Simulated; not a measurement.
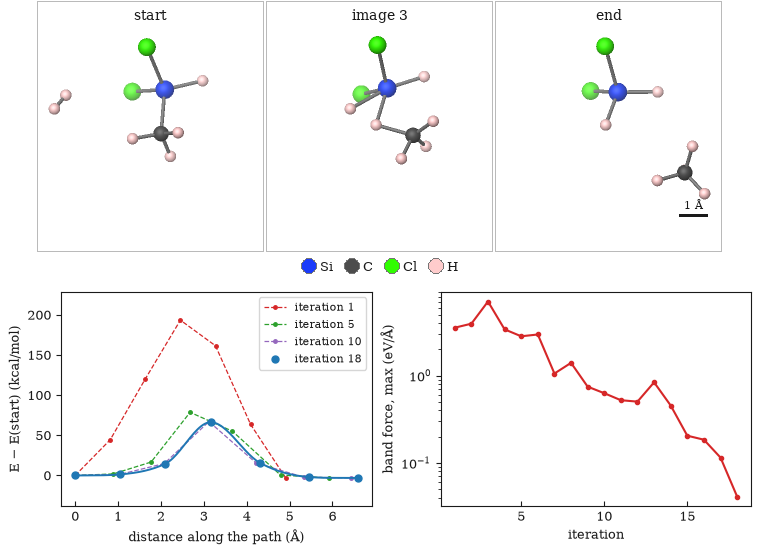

A nudged-elastic-band calculation for CH₆Cl₂Si, made up of CH4Cl2Si and H$_{2}$. Images are numbered from 0 (start) to 6 (end). The plot follows the band through its iterations. Style: ball-and-stick. Shown at a tilt.

Computed with an electronic-structure code, RKS PBE0-D4/def2-SVP. Run with 5 movable images; climbing image.

> Did the band converge, and can the barrier be trusted?

The run is converged, with reservations. The band converged in 18 iterations. The largest component of the band force went from 3.5 to 0.041 eV/Å. The climbing image converged on the top of the path. The largest force component is 0.41 eV/Å at the start and 0.30 eV/Å at the end; unless such forces sit on atoms held in place, that end is no minimum, and the barrier measured from it can be far off. The first iteration put the highest image at 193.5 kcal/mol. Forward barrier 66.3 kcal/mol, backward barrier 69.4 kcal/mol, with image 3 at the top; the reaction energy is −3.0 kcal/mol.

Limits of the set-up: the start holds two separate molecules, 2.9 Å apart at their closest, whose relative position is a soft coordinate.

The run behind this (10 atoms in its input) took 56 s of wall time on 4 threads of AMD EPYC 9R45. Command: `dft run in.yaml --threads 4 --pin off --events-out ev --progress --plain --max-ram 9574MiB`. The host was shared, so the time is rough. The program was a development build.
